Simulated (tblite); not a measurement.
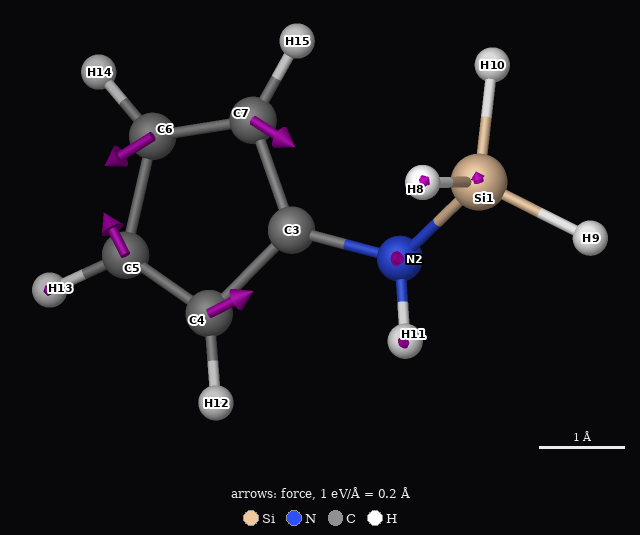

Starting geometry of C5H8NSi (charge −1) with the computed forces as purple arrows. A ball-and-stick model, seen at a tilt.

Computed with GFN2-xTB geometry optimisation, gas phase (tblite 0.8.0). 

> What follows when this structure is relaxed?

It isn't relaxed: the largest force vector, on C6, is 3.61 eV/Å. The final displacements have little in common with the starting forces (cosine between the two patterns 0.11). The energy falls by 0.475 eV in 97 geometry steps. H8 moves most after the best rigid fit: 0.81 Å. Largest moves by element: H 0.81 Å, C 0.27 Å, N 0.16 Å, Si 0.09 Å. Near-neighbour distances that change, for instance: C6–C7 1.337 → 1.397 Å, C5–C6 1.445 → 1.392 Å, C4–C5 1.347 → 1.396 Å, C3–C4 1.440 → 1.394 Å. Among the angles between lasting bonds that change: N2–Si1–H8 108.0° → 118.5°, Si1–N2–H11 110.0° → 119.6°, H8–Si1–H10 110.6° → 105.4°. Among other motions, torsion angles change about Si1–N2 by about 25°.

The GFN2-xTB geometry optimisation behind this (15 atoms in its input) needed 0.99 s of wall time on one thread of Intel Xeon, with a peak memory of 0.18 GiB. The host was shared, so the time is rough.
